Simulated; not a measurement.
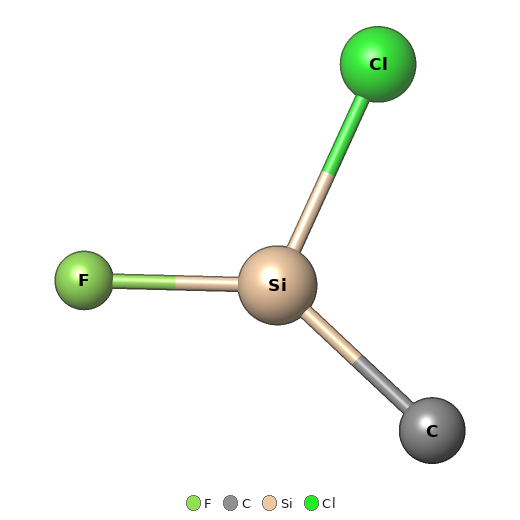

All atoms lie in one plane, which faces the viewer. The computed structure is the end point of a PBE-D4/def2-SVP optimisation. No frequency run is at hand to confirm it as a minimum.

### List the symmetry elements and name the point group.

It has 1 mirror plane, so the point group is Cs. The group has 2 operations. The geometry is achiral, and symmetry allows a dipole moment.

The calculation behind this (4 atoms in its input) took 5.5 s of wall time on 2 threads of Intel Xeon 6975P-C. The host was shared, and the program was a development build.
